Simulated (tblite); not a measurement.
C₅H₁₃NSi₂: relaxed scan

C₅H₁₃NSi₂, computed with GFN2-xTB relaxed scan under a harmonic restraint, gas phase (tblite 0.8.0).

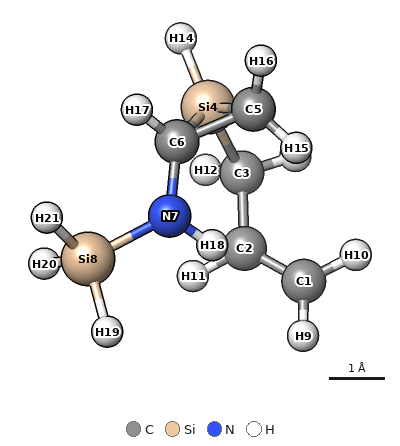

Fig. 1: The input geometry (ball-and-stick view, seen at a tilt; atoms are numbered from 1 in the order of the input). Bond lengths as drawn: C–C 1.32 to 1.54 Å, C–H 1.08 to 1.09 Å, C–N 1.42 Å, C–Si 1.89 to 1.91 Å, H–N 1.01 Å, H–Si 1.46 to 1.47 Å and N–Si 1.72 Å.

### The input
```
{"job": {"xc": "GFN2-xTB", "basis": "xTB", "coordinate": [["d", [3, 2], 1], ["d", [3, 0], -1]], "kind": "drive"}, "charge": 0, "multiplicity": 1}
C     -2.336604    -1.118059    -0.574029
C     -1.428307    -1.303034     0.368364
C     -1.359171    -0.529019     1.637444
Si    -0.035921     0.843101     1.550594
C     -0.087922     2.021955     0.080147
C      1.074573     1.021493     0.013724
N      1.103675     0.105430    -1.074304
Si     2.388625    -0.994168    -1.362486
H     -2.339880    -1.690919    -1.485977
H     -3.122579    -0.387968    -0.465061
H     -0.647482    -2.040811     0.232516
H     -1.108403    -1.194239     2.463816
H     -2.328513    -0.080222     1.858096
H      0.422602     1.352407     2.834780
H     -0.841815     1.885159    -0.684792
H      0.187909     3.062372     0.177172
H      2.057926     1.455044     0.161979
H      0.171259    -0.168806    -1.348346
H      2.026706    -1.642478    -2.620805
H      2.582642    -2.016454    -0.317258
H      3.611761    -0.195673    -1.446046
```

The first line tells a small driver script what to run in tblite; the rest is the geometry in Å.

Hardware: 1 CPU thread, shared host.

Launch command:
```bash
OMP_NUM_THREADS=1 python <driver script> task.json out
```

### Log
```
point  coordinate     E/eV
  0     -1.631     -643.29171
  1     -1.477     -643.25654
  2     -1.325     -643.19661
  3     -1.173     -643.10798
  4     -1.024     -642.98063
  5     -0.877     -642.81296
  6     -0.731     -642.62770
  7     -0.580     -642.37041
  8     -0.424     -642.06841
  9     -0.182     -641.69447
 10      0.023     -641.70457
```

### Results in brief

```json
{"quantity": "outcome", "value": "converged"}
{"quantity": "wall time", "value": "3.6 s"}
{"quantity": "peak memory", "value": "0.19 GiB"}
```

Hardware used: one thread of Arm Neoverse V2. The machine was shared with other jobs.
